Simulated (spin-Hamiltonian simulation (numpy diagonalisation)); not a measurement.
# A boron centre: resonance fields against angle

Each point is a computed resonance of a spin-1/2 centre with a boron nucleus at 94 GHz for one direction of the field in the zx plane; larger points absorb more strongly. Spin S = 1/2; g = 2.0140, 2.0180 and 2.0147 along x, y and z; A⊥(¹¹B) = 48.3 MHz and A∥(¹¹B) = 98.7 MHz.

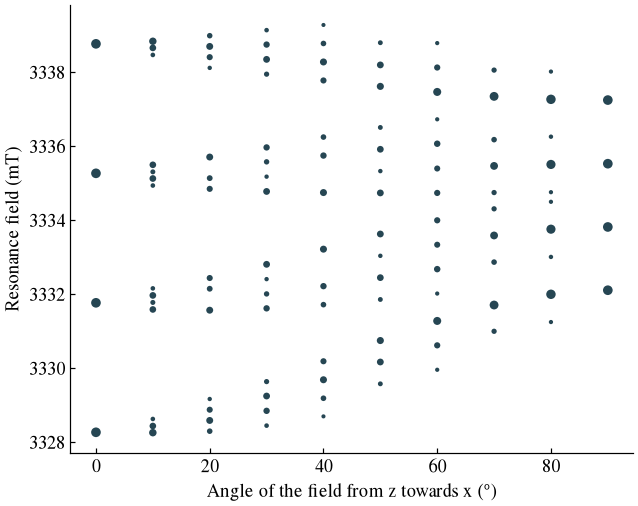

The ¹¹B nucleus, with spin 3/2, splits the resonance into four; weaker points in between are transitions in which the nuclear spin turns as well. With the field along z the lines run from 3328.3 to 3338.8 mT, so |A| = g μ_B ΔB/h = 98.7 MHz for a mean step of 3.50 mT. With the field along x the lines run from 3332.1 to 3337.2 mT, so |A| = g μ_B ΔB/h = 48.3 MHz for a mean step of 1.71 mT.
